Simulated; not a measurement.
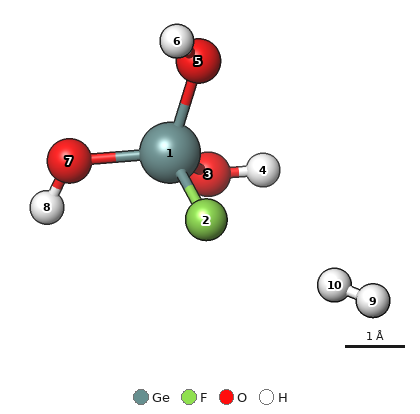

**Figure 1.** The structure as given in the input (ball-and-stick view, seen at a tilt; atoms are numbered from 1 in the order of the input). Sticks mark near contacts.

GeH$_{5}$O$_{3}$F: nudged elastic band

The run: nudged elastic band of GeH$_{5}$O$_{3}$F. Method and program: RHF/def2-SVP.

One setting was made poor on purpose. It belongs to a series of runs on one base structure; here: band between the two ends. Figures and captions count atoms from 1; the log counts them from 0 in places.

The input
```yaml
crystal:
  periodic: [false, false, false]
  atoms:
    - { symbol: Ge, position_ang: [-0.326167, -0.436689, -0.396219] }
    - { symbol: F, position_ang: [-0.001309, 0.335087, 1.099743] }
    - { symbol: O, position_ang: [1.159852, -1.070407, -0.995767] }
    - { symbol: H, position_ang: [1.849883, -0.461982, -1.215391] }
    - { symbol: O, position_ang: [-0.976995, 0.742194, -1.47101] }
    - { symbol: H, position_ang: [-1.833125, 1.096696, -1.281042] }
    - { symbol: O, position_ang: [-1.463273, -1.698893, -0.108758] }
    - { symbol: H, position_ang: [-1.189196, -2.439533, 0.411473] }
    - { symbol: H, position_ang: [1.917327, 2.68544, 2.639066] }
    - { symbol: H, position_ang: [1.467804, 2.159389, 2.356805] }
basis:
  gaussian: { orbitals: def2-SVP }
hamiltonian:
  xc: hf
neb:
  order_check: false
  images: 3
  f_tol: 0.03
  max_iterations: 60
  climbing: false
  final_atoms:
    - { symbol: Ge, position_ang: [0.98707173, 0.15101765, 0.14583257] }
    - { symbol: F, position_ang: [-2.34186408, -0.02228486, 1.1407818] }
    - { symbol: O, position_ang: [1.56840243, -0.35490138, -1.4158652] }
    - { symbol: H, position_ang: [1.16332858, -1.11654607, -1.80366544] }
    - { symbol: O, position_ang: [-0.41267879, 1.22493639, -0.08784464] }
    - { symbol: H, position_ang: [-0.35605922, 1.90717688, -0.74037943] }
    - { symbol: O, position_ang: [0.32775706, -1.19345088, 1.01772408] }
    - { symbol: H, position_ang: [-0.58959985, -1.14368392, 1.26039036] }
    - { symbol: H, position_ang: [2.10901331, 0.87078535, 0.85885973] }
    - { symbol: H, position_ang: [-1.85057017, 0.58825284, 0.66306617] }
  initial_path:
    images:
      - { positions_ang: [[-0.326167, -0.436689, -0.396219], [-0.001309, 0.335087, 1.099743], [1.159852, -1.070407, -0.995767], [1.849883, -0.461982, -1.215391], [-0.976995, 0.742194, -1.47101], [-1.833125, 1.096696, -1.281042], [-1.463273, -1.698893, -0.108758], [-1.189196, -2.439533, 0.411473], [1.917327, 2.68544, 2.639066], [1.467804, 2.159389, 2.356805]] }
      - { positions_ang: [[-0.1642719, -0.2225564, -0.19331757], [0.01664418, 0.25331729, 1.56549764], [1.40776918, -0.57141152, -0.80131984], [1.90730441, -0.74764833, -0.92977812], [-0.90790093, 1.06297831, -1.08094593], [-1.8174321, 1.11884587, -1.078009], [-1.15889451, -1.59614213, -0.2716124], [-1.24334706, -2.16255201, 0.39780168], [1.45177821, 2.08965398, 1.54126866], [1.11315151, 1.68681693, 1.88931489]] }
      - { positions_ang: [[-0.00237681, -0.00842381, 0.00958386], [0.03459735, 0.17154759, 2.03125228], [1.65568637, -0.07241605, -0.60687268], [1.96472581, -1.03331466, -0.64416525], [-0.83880685, 1.38376263, -0.69088187], [-1.80173919, 1.14099575, -0.874976], [-0.85451601, -1.49339126, -0.4344668], [-1.29749811, -1.88557101, 0.38413036], [0.98622942, 1.49386797, 0.44347131], [0.75849902, 1.21424485, 1.42182478]] }
      - { positions_ang: [[0.49234746, 0.07129692, 0.07770821], [-1.15363336, 0.07463137, 1.58601704], [1.6120444, -0.21365871, -1.01136894], [1.56402719, -1.07493037, -1.22391534], [-0.62574282, 1.30434951, -0.38936326], [-1.07889921, 1.52408631, -0.80767771], [-0.26337948, -1.34342107, 0.29162864], [-0.94354898, -1.51462747, 0.82226036], [1.54762136, 1.18232666, 0.65116552], [-0.54603557, 0.90124885, 1.04244548]] }
      - { positions_ang: [[0.98707173, 0.15101765, 0.14583257], [-2.34186408, -0.02228486, 1.1407818], [1.56840243, -0.35490138, -1.4158652], [1.16332858, -1.11654607, -1.80366544], [-0.41267879, 1.22493639, -0.08784464], [-0.35605922, 1.90717688, -0.74037943], [0.32775706, -1.19345088, 1.01772408], [-0.58959985, -1.14368392, 1.26039036], [2.10901331, 0.87078535, 0.85885973], [-1.85057017, 0.58825284, 0.66306617]] }
```

Run on 2 threads of Arm Neoverse V1, 24 GiB of memory available, shared host.

Launch command:
```bash
dft run input.yaml --threads 2 --pin off --max-ram 3072MiB --backend cpu --events-out ev --progress --plain --runs-dir out
```

Log
```
Engine: dft, aarch64-unknown-linux-gnu
Functional definition: HF
  exchange = exact_x
  correlation = 0
1163 factors; integrals over basis functions are off by at most 2.5e-4 eV
mean field evaluation 1: about -65353.2156 eV, gradient 5.4e1 eV
mean field evaluation 2: about -65353.2740 eV, gradient 5.4e1 eV
mean field evaluation 4: about -65358.2059 eV, gradient 3.0e0 eV
mean field evaluation 8: about -65358.2344 eV, gradient 8.5e-5 eV
mean field -65358.23440188 eV, -2401.8708128665 hartree, gradient 1.3e-5 eV, S^2 0.000000; 0 other end points of the search recorded, 0 dependent functions left out
the calculation of the forces begins
reference -65358.23440188 eV, -2401.8708128665 hartree; 35, 35 occupied and 78, 78 virtual orbitals, 1163 factors
1161 factors; integrals over basis functions are off by at most 9.7e-4 eV
mean field evaluation 16: about -65358.2015 eV, gradient 1.1e0 eV
mean field -65358.20379434 eV, -2401.8696880603 hartree, gradient 4.0e-5 eV, S^2 0.000000; 0 other end points of the search recorded, 0 dependent functions left out
[... from here on the field's lines of each further geometry are left out, up to the last ...]
NEB iter   1: max|band force component| = 1.163e2 eV/Å  barrier→ = 16.1252 eV  barrier← = 16.0946 eV  Δτ_max = 0.2000 Å  (164 SCF iters)
NEB iter   2: max|band force component| = 1.855e1 eV/Å  barrier→ = 3.4300 eV  barrier← = 3.3994 eV  Δτ_max = 0.1985 Å  (115 SCF iters)
NEB iter   3: max|band force component| = 1.175e1 eV/Å  barrier→ = 1.9110 eV  barrier← = 1.8804 eV  Δτ_max = 0.1992 Å  (96 SCF iters)
NEB iter   4: max|band force component| = 1.637e0 eV/Å  barrier→ = 2.1380 eV  barrier← = 2.1074 eV  Δτ_max = 0.1987 Å  (95 SCF iters)
NEB iter   5: max|band force component| = 1.227e0 eV/Å  barrier→ = 2.0982 eV  barrier← = 2.0676 eV  Δτ_max = 0.2000 Å  (96 SCF iters)
NEB iter   6: max|band force component| = 2.933e0 eV/Å  barrier→ = 1.9164 eV  barrier← = 1.8858 eV  Δτ_max = 0.0995 Å  (98 SCF iters)
NEB iter   7: max|band force component| = 1.411e0 eV/Å  barrier→ = 1.8338 eV  barrier← = 1.8032 eV  Δτ_max = 0.2000 Å  (97 SCF iters)
NEB iter   8: max|band force component| = 1.647e0 eV/Å  barrier→ = 1.6315 eV  barrier← = 1.6009 eV  Δτ_max = 0.0997 Å  (96 SCF iters)
NEB iter   9: max|band force component| = 1.455e0 eV/Å  barrier→ = 1.6098 eV  barrier← = 1.5792 eV  Δτ_max = 0.0995 Å  (95 SCF iters)
NEB iter  10: max|band force component| = 7.254e-1 eV/Å  barrier→ = 1.5619 eV  barrier← = 1.5313 eV  Δτ_max = 0.1000 Å  (96 SCF iters)
NEB iter  11: max|band force component| = 7.056e-1 eV/Å  barrier→ = 1.6723 eV  barrier← = 1.6417 eV  Δτ_max = 0.1027 Å  (96 SCF iters)
NEB iter  12: max|band force component| = 1.018e0 eV/Å  barrier→ = 1.6246 eV  barrier← = 1.5940 eV  Δτ_max = 0.0499 Å  (95 SCF iters)
NEB iter  13: max|band force component| = 5.575e-1 eV/Å  barrier→ = 1.5890 eV  barrier← = 1.5584 eV  Δτ_max = 0.0996 Å  (97 SCF iters)
NEB iter  14: max|band force component| = 4.076e-1 eV/Å  barrier→ = 1.4890 eV  barrier← = 1.4584 eV  Δτ_max = 0.2000 Å  (96 SCF iters)
NEB iter  15: max|band force component| = 2.806e-1 eV/Å  barrier→ = 1.4249 eV  barrier← = 1.3943 eV  Δτ_max = 0.1740 Å  (110 SCF iters)
NEB iter  16: max|band force component| = 3.030e-1 eV/Å  barrier→ = 1.5610 eV  barrier← = 1.5304 eV  Δτ_max = 0.0846 Å  (97 SCF iters)
NEB iter  17: max|band force component| = 3.353e-1 eV/Å  barrier→ = 1.4729 eV  barrier← = 1.4423 eV  Δτ_max = 0.0424 Å  (98 SCF iters)
NEB iter  18: max|band force component| = 2.198e-1 eV/Å  barrier→ = 1.4733 eV  barrier← = 1.4427 eV  Δτ_max = 0.0424 Å  (99 SCF iters)
NEB iter  19: max|band force component| = 1.216e-1 eV/Å  barrier→ = 1.4686 eV  barrier← = 1.4380 eV  Δτ_max = 0.0851 Å  (99 SCF iters)
NEB iter  20: max|band force component| = 1.567e-1 eV/Å  barrier→ = 1.5049 eV  barrier← = 1.4743 eV  Δτ_max = 0.0425 Å  (97 SCF iters)
NEB iter  21: max|band force component| = 1.115e-1 eV/Å  barrier→ = 1.5276 eV  barrier← = 1.4970 eV  Δτ_max = 0.0425 Å  (99 SCF iters)
NEB iter  22: max|band force component| = 1.267e-1 eV/Å  barrier→ = 1.5445 eV  barrier← = 1.5139 eV  Δτ_max = 0.0425 Å  (98 SCF iters)
NEB iter  23: max|band force component| = 1.466e-1 eV/Å  barrier→ = 1.5607 eV  barrier← = 1.5301 eV  Δτ_max = 0.0425 Å  (99 SCF iters)
NEB iter  24: max|band force component| = 1.667e-1 eV/Å  barrier→ = 1.5782 eV  barrier← = 1.5476 eV  Δτ_max = 0.0424 Å  (99 SCF iters)
NEB iter  25: max|band force component| = 1.971e-1 eV/Å  barrier→ = 1.5802 eV  barrier← = 1.5496 eV  Δτ_max = 0.0856 Å  (99 SCF iters)
NEB iter  26: max|band force component| = 1.874e-1 eV/Å  barrier→ = 1.5948 eV  barrier← = 1.5642 eV  Δτ_max = 0.0852 Å  (97 SCF iters)
NEB iter  27: max|band force component| = 2.148e-1 eV/Å  barrier→ = 1.5596 eV  barrier← = 1.5290 eV  Δτ_max = 0.0847 Å  (97 SCF iters)
NEB iter  28: max|band force component| = 2.295e-1 eV/Å  barrier→ = 1.5608 eV  barrier← = 1.5302 eV  Δτ_max = 0.0849 Å  (98 SCF iters)
NEB iter  29: max|band force component| = 2.332e-1 eV/Å  barrier→ = 1.5556 eV  barrier← = 1.5249 eV  Δτ_max = 0.1685 Å  (97 SCF iters)
NEB iter  30: max|band force component| = 2.462e-1 eV/Å  barrier→ = 1.4599 eV  barrier← = 1.4293 eV  Δτ_max = 0.1694 Å  (104 SCF iters)
NEB iter  31: max|band force component| = 4.296e-1 eV/Å  barrier→ = 1.3371 eV  barrier← = 1.3065 eV  Δτ_max = 0.0847 Å  (104 SCF iters)
NEB iter  32: max|band force component| = 3.787e-1 eV/Å  barrier→ = 1.1848 eV  barrier← = 1.1542 eV  Δτ_max = 0.0859 Å  (97 SCF iters)
NEB iter  33: max|band force component| = 3.149e-1 eV/Å  barrier→ = 1.1069 eV  barrier← = 1.0763 eV  Δτ_max = 0.0843 Å  (96 SCF iters)
NEB iter  34: max|band force component| = 2.093e-1 eV/Å  barrier→ = 1.0571 eV  barrier← = 1.0265 eV  Δτ_max = 0.0850 Å  (97 SCF iters)
NEB iter  35: max|band force component| = 2.139e-1 eV/Å  barrier→ = 1.0531 eV  barrier← = 1.0225 eV  Δτ_max = 0.0845 Å  (97 SCF iters)
NEB iter  36: max|band force component| = 1.677e-1 eV/Å  barrier→ = 1.0340 eV  barrier← = 1.0034 eV  Δτ_max = 0.1706 Å  (97 SCF iters)
NEB iter  37: max|band force component| = 2.531e-1 eV/Å  barrier→ = 1.0973 eV  barrier← = 1.0667 eV  Δτ_max = 0.0855 Å  (95 SCF iters)
NEB iter  38: max|band force component| = 3.222e-1 eV/Å  barrier→ = 1.1581 eV  barrier← = 1.1275 eV  Δτ_max = 0.0851 Å  (95 SCF iters)
NEB iter  39: max|band force component| = 4.138e-1 eV/Å  barrier→ = 1.2179 eV  barrier← = 1.1873 eV  Δτ_max = 0.0845 Å  (95 SCF iters)
NEB iter  40: max|band force component| = 4.874e-1 eV/Å  barrier→ = 1.1088 eV  barrier← = 1.0782 eV  Δτ_max = 0.0837 Å  (95 SCF iters)
NEB iter  41: max|band force component| = 4.621e-1 eV/Å  barrier→ = 1.0144 eV  barrier← = 0.9838 eV  Δτ_max = 0.1633 Å  (90 SCF iters)
NEB iter  42: max|band force component| = 5.693e-1 eV/Å  barrier→ = 0.9361 eV  barrier← = 0.9055 eV  Δτ_max = 0.1620 Å  (97 SCF iters)
NEB iter  43: max|band force component| = 7.060e-1 eV/Å  barrier→ = 0.8350 eV  barrier← = 0.8044 eV  Δτ_max = 0.1643 Å  (94 SCF iters)
NEB iter  44: max|band force component| = 7.304e-1 eV/Å  barrier→ = 0.6882 eV  barrier← = 0.6576 eV  Δτ_max = 0.1662 Å  (87 SCF iters)
NEB iter  45: max|band force component| = 6.149e-1 eV/Å  barrier→ = 0.5224 eV  barrier← = 0.4918 eV  Δτ_max = 0.1983 Å  (87 SCF iters)
NEB iter  46: max|band force component| = 3.878e-1 eV/Å  barrier→ = 0.3512 eV  barrier← = 0.3206 eV  Δτ_max = 0.1994 Å  (87 SCF iters)
NEB iter  47: max|band force component| = 4.130e-1 eV/Å  barrier→ = 0.2666 eV  barrier← = 0.2360 eV  Δτ_max = 0.0999 Å  (86 SCF iters)
NEB iter  48: max|band force component| = 3.536e-1 eV/Å  barrier→ = 0.2334 eV  barrier← = 0.2028 eV  Δτ_max = 0.0997 Å  (87 SCF iters)
NEB iter  49: max|band force component| = 1.898e-1 eV/Å  barrier→ = 0.2135 eV  barrier← = 0.1829 eV  Δτ_max = 0.1007 Å  (88 SCF iters)
NEB iter  50: max|band force component| = 1.154e-1 eV/Å  barrier→ = 0.2035 eV  barrier← = 0.1729 eV  Δτ_max = 0.1006 Å  (88 SCF iters)
NEB iter  51: max|band force component| = 1.017e-1 eV/Å  barrier→ = 0.1957 eV  barrier← = 0.1650 eV  Δτ_max = 0.1004 Å  (87 SCF iters)
NEB iter  52: max|band force component| = 1.307e-1 eV/Å  barrier→ = 0.1875 eV  barrier← = 0.1569 eV  Δτ_max = 0.0502 Å  (88 SCF iters)
NEB iter  53: max|band force component| = 1.259e-1 eV/Å  barrier→ = 0.1833 eV  barrier← = 0.1527 eV  Δτ_max = 0.0501 Å  (90 SCF iters)
NEB iter  54: max|band force component| = 7.341e-2 eV/Å  barrier→ = 0.1807 eV  barrier← = 0.1501 eV  Δτ_max = 0.0501 Å  (89 SCF iters)
NEB iter  55: max|band force component| = 4.741e-2 eV/Å  barrier→ = 0.1787 eV  barrier← = 0.1481 eV  Δτ_max = 0.0500 Å  (89 SCF iters)
NEB iter  56: max|band force component| = 4.333e-2 eV/Å  barrier→ = 0.1780 eV  barrier← = 0.1474 eV  Δτ_max = 0.0250 Å  (90 SCF iters)
the calculation of the forces begins
reference -65358.07619257 eV, -2401.8649987816 hartree; 35, 35 occupied and 78, 78 virtual orbitals, 1164 factors
1163 factors; integrals over basis functions are off by at most 1.3e-3 eV
mean field evaluation 1248: about -65358.0589 eV, gradient 2.6e-1 eV
mean field -65358.05851990 eV, -2401.8643493232 hartree, gradient 1.8e-5 eV, S^2 0.000000; 1 other end points of the search recorded, 0 dependent functions left out
the calculation of the forces begins
reference -65358.05851990 eV, -2401.8643493232 hartree; 35, 35 occupied and 78, 78 virtual orbitals, 1163 factors
NEB iter  57: max|band force component| = 2.923e-2 eV/Å  barrier→ = 0.1759 eV  barrier← = 0.1453 eV  Δτ_max = 0.0000 Å  (221 SCF iters)
```

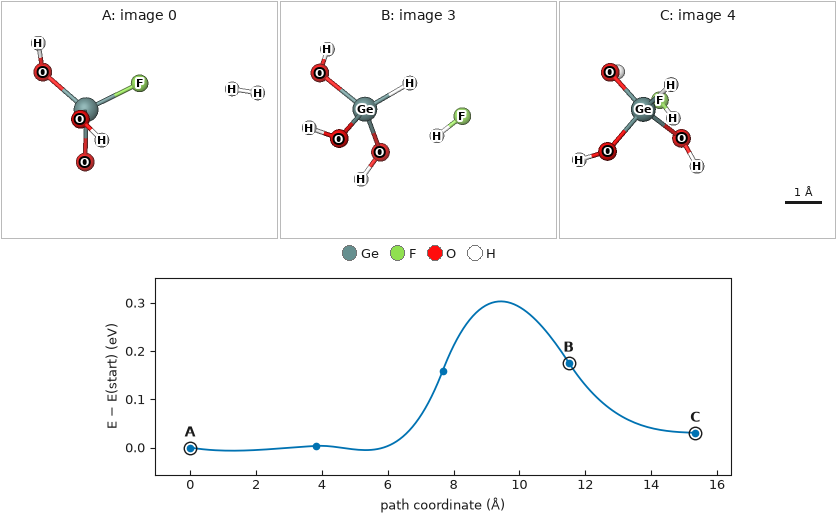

**Figure 2.** Images of the last band (counted from 0; ball-and-stick, seen at a tilt) above the energy along the path; the line is a cubic interpolation that uses the forces. The highest image is number 3, 0.176 eV above the start and 0.145 eV above the end; the end lies 0.031 eV above the start. The path is 15.34 Å long. The band converged in 57 iterations.

```
Total energy: -65358.05851990 eV, -2401.8643493232 hartree
Atom 0 at     0.546729    -0.149942     0.033562 Å, force     0.018890    -0.004020     0.004550 eV/Å
Atom 1 at    -1.082248     1.838168     2.174012 Å, force    -0.102854     0.023734     0.017245 eV/Å
Atom 2 at     1.652746     0.001999    -1.301821 Å, force    -0.013892     0.010358    -0.006450 eV/Å
Atom 3 at     1.903288    -0.800249    -1.735736 Å, force    -0.005456    -0.000093     0.005920 eV/Å
Atom 4 at    -0.802296     0.944205    -0.279931 Å, force    -0.010323     0.013230     0.054674 eV/Å
Atom 5 at    -1.073213     1.084332    -1.175246 Å, force     0.008321    -0.023553    -0.013713 eV/Å
Atom 6 at     0.021200    -1.815038    -0.031613 Å, force     0.007898    -0.000876    -0.003388 eV/Å
Atom 7 at    -0.455525    -2.173102     0.701139 Å, force    -0.024753     0.004163    -0.003567 eV/Å
Atom 8 at     1.098199     0.261714     1.377362 Å, force     0.089781    -0.043037    -0.033989 eV/Å
Atom 9 at    -1.204079     1.719215     1.277173 Å, force     0.032388     0.020095    -0.021280 eV/Å
Dipole moment:     0.001337    -0.449635    -0.361698 e Å
this run last wrote the band of iteration 57 to [file]
```

The last band as extended XYZ (Å, eV, eV/Å)
```
10
Properties=species:S:1:pos:R:3:forces:R:3 image=0 energy=-65358.23440
Ge   -0.3262   -0.4367   -0.3962    0.0021  -0.0011  -0.0013
F    -0.0013    0.3351    1.0997   -0.0012  -0.0012  -0.0022
O     1.1599   -1.0704   -0.9958    0.0035   0.0152  -0.0002
H     1.8499   -0.4620   -1.2154   -0.0071  -0.0111   0.0012
O    -0.9770    0.7422   -1.4710   -0.0172   0.0031   0.0078
H    -1.8331    1.0967   -1.2810    0.0178  -0.0054  -0.0059
O    -1.4633   -1.6989   -0.1088    0.0044  -0.0051   0.0048
H    -1.1892   -2.4395    0.4115   -0.0025   0.0059  -0.0045
H     1.9173    2.6854    2.6391    0.0002  -0.0008   0.0002
H     1.4678    2.1594    2.3568    0.0000   0.0006   0.0000
10
Properties=species:S:1:pos:R:3:forces:R:3 image=1 energy=-65358.23098
Ge   -0.2642    0.0455   -0.5809   -0.0014  -0.0060   0.0004
F     0.1759    1.3872    0.3915    0.0027  -0.0019  -0.0001
O     0.6330    0.1234   -2.0491   -0.0031   0.0017  -0.0029
H     1.5482   -0.1131   -2.0265    0.0022   0.0006   0.0012
O    -1.9587    0.1599   -0.8730   -0.0013   0.0026   0.0049
H    -2.2891    0.9437   -1.2861   -0.0022  -0.0012  -0.0064
O     0.1246   -1.3930    0.2845   -0.0077   0.0049  -0.0018
H    -0.3029   -1.5466    1.1139    0.0071  -0.0029  -0.0028
H     1.6492    0.4818    3.3116   -0.0087   0.0031   0.0110
H     1.2887    0.8226    2.7530    0.0124  -0.0009  -0.0035
10
Properties=species:S:1:pos:R:3:forces:R:3 image=2 energy=-65358.07619
Ge    0.2630   -0.0504   -0.4160   -0.0488  -0.0281  -0.0440
F     1.0701    0.9048    0.7499    0.1883  -0.0786  -0.1991
O     1.2521    0.0650   -1.8275    0.0185  -0.0361   0.0124
H     1.0370   -0.4929   -2.5596   -0.0009   0.0129  -0.0229
O    -1.3208    0.5827   -0.6531   -0.0166  -0.0176  -0.0940
H    -1.5708    1.3625   -0.1830    0.0019   0.0511   0.0571
O     0.1047   -1.6726    0.1567    0.0043   0.0410   0.0341
H     0.8333   -2.0674    0.6103    0.0578  -0.0107  -0.0170
H    -0.1855    1.1112    2.4434   -0.1967   0.0806   0.1790
H    -0.8784    1.1685    2.7176   -0.0078  -0.0147   0.0944
10
Properties=species:S:1:pos:R:3:forces:R:3 image=3 energy=-65358.05852
Ge    0.5467   -0.1499    0.0336    0.0189  -0.0040   0.0046
F    -1.0822    1.8382    2.1740   -0.1029   0.0237   0.0172
O     1.6527    0.0020   -1.3018   -0.0139   0.0104  -0.0065
H     1.9033   -0.8002   -1.7357   -0.0055  -0.0001   0.0059
O    -0.8023    0.9442   -0.2799   -0.0103   0.0132   0.0547
H    -1.0732    1.0843   -1.1752    0.0083  -0.0236  -0.0137
O     0.0212   -1.8150   -0.0316    0.0079  -0.0009  -0.0034
H    -0.4555   -2.1731    0.7011   -0.0248   0.0042  -0.0036
H     1.0982    0.2617    1.3774    0.0898  -0.0430  -0.0340
H    -1.2041    1.7192    1.2772    0.0324   0.0201  -0.0213
10
Properties=species:S:1:pos:R:3:forces:R:3 image=4 energy=-65358.20379
Ge    0.9871    0.1510    0.1458   -0.0120  -0.0024   0.0060
F    -2.3419   -0.0223    1.1408   -0.0014   0.0007  -0.0020
O     1.5684   -0.3549   -1.4159    0.0080   0.0003  -0.0065
H     1.1633   -1.1165   -1.8037   -0.0050  -0.0011   0.0003
O    -0.4127    1.2249   -0.0878   -0.0096  -0.0033   0.0067
H    -0.3561    1.9072   -0.7404    0.0026   0.0068  -0.0062
O     0.3278   -1.1935    1.0177    0.0100  -0.0058   0.0033
H    -0.5896   -1.1437    1.2604   -0.0017   0.0005  -0.0003
H     2.1090    0.8708    0.8589    0.0053   0.0018   0.0012
H    -1.8506    0.5883    0.6631    0.0037   0.0025  -0.0025
```

Summary

```json
{"quantity": "outcome", "value": "converged"}
{"quantity": "highest image above the start", "value": "0.176 eV"}
{"quantity": "highest image above the end", "value": "0.145 eV"}
{"quantity": "wall time", "value": "4.8 min (CPU time 9.1 min)"}
{"quantity": "peak memory", "value": "0.26 GiB"}
```

A deliberately poor setting: few images. Whether the highest image is a saddle point, and of what order, was not checked.
